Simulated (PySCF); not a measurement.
```xyz
18

Cu   -0.2855    1.3314   -1.3877
S    -0.2806    1.3184    0.8735
C     1.2930    0.3991    1.1748
C     0.8923   -0.9962    1.6407
C    -0.4139   -1.3520    0.9413
C    -1.3354   -0.1616    1.1408
H     1.8811    0.9528    1.9193
H     1.8529    0.3764    0.2299
H     1.6918   -1.7214    1.4251
H     0.7367   -0.9945    2.7321
H    -0.2385   -1.4986   -0.1378
H    -0.8624   -2.2749    1.3410
H    -2.1695   -0.1218    0.4275
H    -1.7386   -0.1166    2.1640
C    -0.2716    1.2326   -3.2966
H    -1.2957    1.2379   -3.7103
H     0.2236    0.3148   -3.6606
H     0.2639    2.0911   -3.7393
```

Geometry: PBE0-D3(BJ)/def2-SVP.

Method: CAM-B3LYP/def2-SVPD, SCF density, gas phase (PySCF 2.14.0).

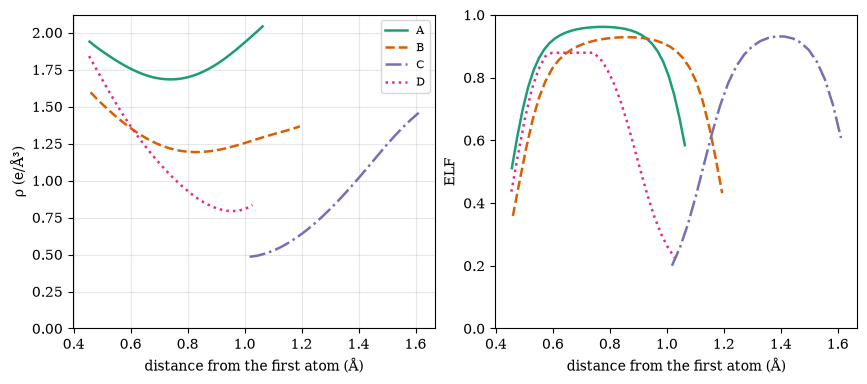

C5H11CuS (Cu(THT)Me). Total electron density and electron localisation function along straight lines between neighbouring atoms. The curves leave out the atomic cores.

Which curve belongs to which contact (Cu–S, C–C, C–Cu and C–S)? The first atom named is at distance zero.

Answer. Curve A: C–C (1.52 Å): ρ is about 1.7 e/Å³ halfway; the ELF peaks at about 0.95 between the atoms, as expected for localised, covalent bonding. Curve B: C–S (1.84 Å): the density is about 1.2 e/Å³ at the midpoint; the ELF peaks at about 0.95 between the atoms: a covalent bond. Curve C: Cu–S (2.26 Å): ρ is about 0.55 e/Å³ halfway; the ELF peaks at about 0.95 between the atoms. Curve D: C–Cu (1.91 Å): ρ is about 0.79 e/Å³ halfway; the ELF peaks at about 0.90 in the valence shell of C, 0.6 Å from its nucleus, and is about 0.35 at the midpoint.

Cost: a run of the TDDFT CAM-B3LYP/def2-SVPD calculation behind this (18 atoms in its input) took 95 s of wall time on one thread of Intel Xeon 6975P-C, with a peak memory of 1.5 GiB. The host was shared with other jobs, which can slow a run.
